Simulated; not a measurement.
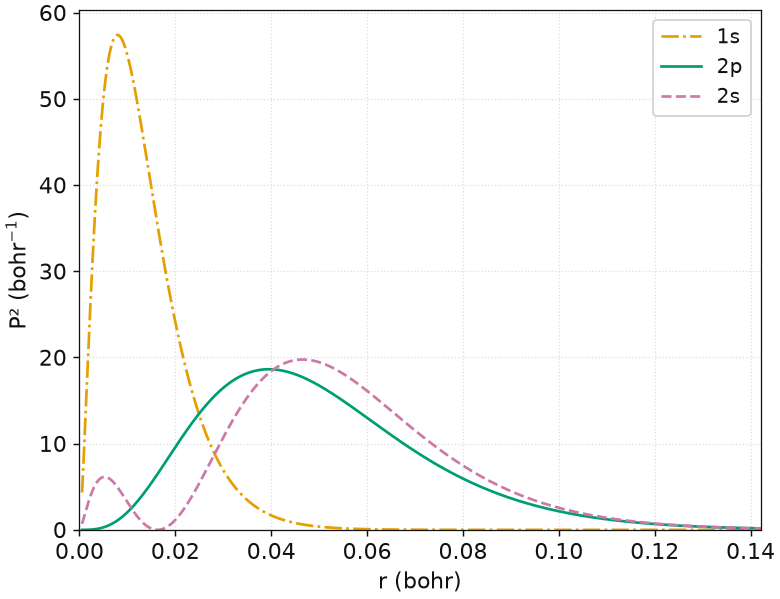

The Np⁸⁸⁺ ion in the configuration [He] 2s2 2p1. Theory: scalar-relativistic Kohn-Sham, LDA (Slater exchange, Perdew-Wang correlation), spin-unpolarised, spherical densities, point nucleus (computed with the in-house radial solver).

The plot shows the radial probability densities P² of 2s, 1s and 2p.

What does the plot show?

1s: outer maximum at 0.00795 bohr, ⟨r⟩ = 0.0134 bohr, 0 nodes, eigenvalue −131.0 keV; 2p: outer maximum at 0.0395 bohr, ⟨r⟩ = 0.0505 bohr, 0 nodes, eigenvalue −29.03 keV; 2s: outer maximum at 0.0465 bohr, ⟨r⟩ = 0.0546 bohr, 1 node, eigenvalue −32.77 keV.

Time and hardware: the run behind this took 0.04 s (wall time) on one thread (processor not recorded).
